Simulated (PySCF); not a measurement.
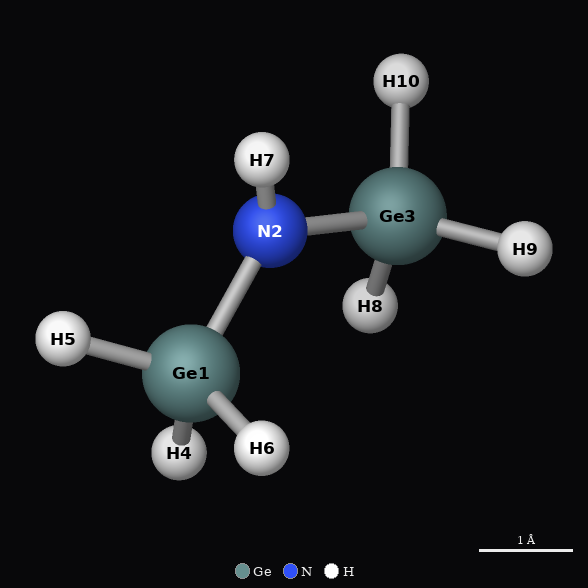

The atoms are numbered. The computed structure is the end point of a PBE0-D3(BJ)/def2-SVP optimisation. No frequency run is at hand to confirm it as a minimum.

Give these bond angles: Ge1–N2–Ge3, Ge1–N2–H7, N2–Ge1–H4, N2–Ge1–H6, N2–Ge1–H5.

```
     angle  degrees
Ge1–N2–Ge3    126.7
 Ge1–N2–H7    115.1
 N2–Ge1–H4    106.8
 N2–Ge1–H6    113.2
 N2–Ge1–H5    108.1
```

The PBE0-D3(BJ)/def2-SVP geometry optimisation behind this (10 atoms in its input) took 53 s on one thread of Arm Neoverse V1, with a peak memory of 0.52 GiB. The host was shared with other jobs.
